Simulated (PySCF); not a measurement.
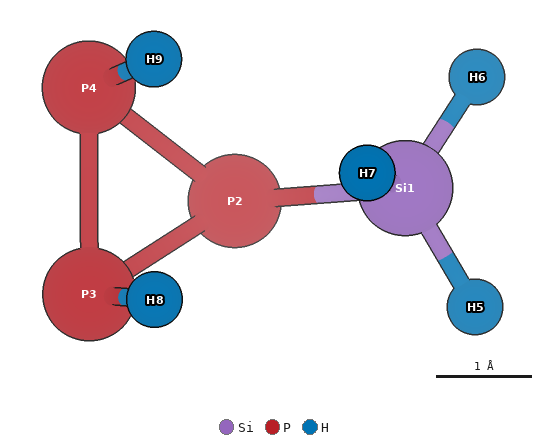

Fig. 1: The structure as given in the input (ball-and-stick view, seen on its broad side; atoms are numbered from 1 in the order of the input).

## Localise calculation of SiP₃H₅

- system: SiP₃H₅
- method: HF/pcseg-1, RHF (PySCF 2.14.0)

The run did not end well. The geometry comes from this level: GFN2-xTB.

Input file (input.py):
```python
import numpy
from pyscf import gto, scf, lo
from rdkit import Chem

rd = Chem.MolFromMolFile('mol.sdf', removeHs=False, sanitize=False)
xyz = rd.GetConformer().GetPositions()
geom = [(a.GetSymbol(), tuple(x)) for a, x in zip(rd.GetAtoms(), xyz)]
for s, x in geom:
    print('%-2s %12.6f %12.6f %12.6f' % (s, *x))

mol = gto.M(
    atom=geom,
    basis='pcseg-1',
    max_memory=1860,
    verbose=3,
    spin=0,
)

mf = scf.RHF(mol)
mf = mf.density_fit(auxbasis='def2-universal-jkfit')
mf.diis = False
mf.max_cycle = 97
mf.init_guess = '1e'
mf.kernel()

energy = mf.e_tot
print('E(%s) = %.9f' % ('HF', energy))
occ = mf.mo_coeff[:, 20:mol.nelec[0]]
loc = lo.cholesky_mos(occ)
r1 = numpy.einsum('xij,ip,jp->px', mol.intor('int1e_r'), loc, loc)
spread = numpy.einsum('ij,ip,jp->p', mol.intor('int1e_r2'), loc, loc) - (r1 ** 2).sum(1)
centres = r1 * 0.529177
print('orbital  centre (A)  spread (bohr^2)')
for i, (c, s) in enumerate(zip(centres, spread), 1):
    print('%3d %9.4f %9.4f %9.4f %9.4f' % (i, *c, s))
```

File mol.sdf:
```

     RDKit          3D

  9  9  0  0  0  0  0  0  0  0999 V2000
   -0.5803    0.9366   -0.8763 Si  0  0  0  0  0  4  0  0  0  0  0  0
   -1.2118   -0.7472    0.4890 P   0  0  0  0  0  5  0  0  0  0  0  0
    0.4609   -2.1437    0.4491 P   0  0  0  0  0  5  0  0  0  0  0  0
    0.2509   -0.7310    2.1043 P   0  0  0  0  0  0  0  0  0  0  0  0
   -1.0027    0.5461   -2.2191 H   0  0  0  0  0  0  0  0  0  0  0  0
   -1.2689    2.1288   -0.3884 H   0  0  0  0  0  0  0  0  0  0  0  0
    0.8778    1.1432   -0.8442 H   0  0  0  0  0  0  0  0  0  0  0  0
    1.3586   -1.3879   -0.3201 H   0  0  0  0  0  0  0  0  0  0  0  0
    1.1155    0.2551    1.6058 H   0  0  0  0  0  0  0  0  0  0  0  0
  2  1  1  0
  3  2  3  0
  4  3  1  0
  4  2  1  0
  5  1  1  0
  6  1  1  0
  7  1  1  0
  8  3  1  0
  9  4  1  0
M  END
$$$$
```

Launch command:
```bash
OMP_NUM_THREADS=1 python input.py
```

What the program printed:
```
Si    -0.580300     0.936600    -0.876300
P     -1.211800    -0.747200     0.489000
P      0.460900    -2.143700     0.449100
P      0.250900    -0.731000     2.104300
H     -1.002700     0.546100    -2.219100
H     -1.268900     2.128800    -0.388400
H      0.877800     1.143200    -0.844200
H      1.358600    -1.387900    -0.320100
H      1.115500     0.255100     1.605800
SCF not converged.
SCF energy = -917.42327605995
E(HF) = -917.423276060
orbital  centre (A)  spread (bohr^2)
  1   -0.6450    1.4588   -1.3467   15.1506
  2   -1.2964    1.9956   -0.6325   10.5429
  3   -0.9932    0.6929   -2.0191   10.3730
  4   -1.5742    1.2545   -1.3146   14.4587
  5    0.6718    1.1526   -0.8834    2.0506
  6   -1.1957    1.9730   -0.4885    2.4613
  7   -0.9683    0.6279   -2.0396    2.4621
  8   -0.8901    1.5104   -1.7823   11.1444
  9   -1.0944    1.5755   -0.9718    8.9264
 10   -1.3386   -0.1991    0.0148    2.7031
 11   -1.0338    1.2459   -1.3597    7.3275
 12   -0.3795    0.7051   -0.6381    3.6001
```

Outcome:

```csv
quantity,value
outcome,not converged
total energy,−917.423276 hartree
basis functions,97
HOMO,−42.95 eV
LUMO,−39.14 eV
dipole moment,533.55 D
hardware,"1 thread of Intel Xeon @ 2.50GHz (Skylake/Cascade Lake), 189 GiB of memory available, shared host"
wall time,13 s
peak memory,0.18 GiB
```

What went wrong:

Some settings of this run were drawn to be unusual or wrong (tied set to false; solver set to none (from DIIS); guess set to 1e (from minao); max_iter set to 97). The run did not converge. Its last values are not results.
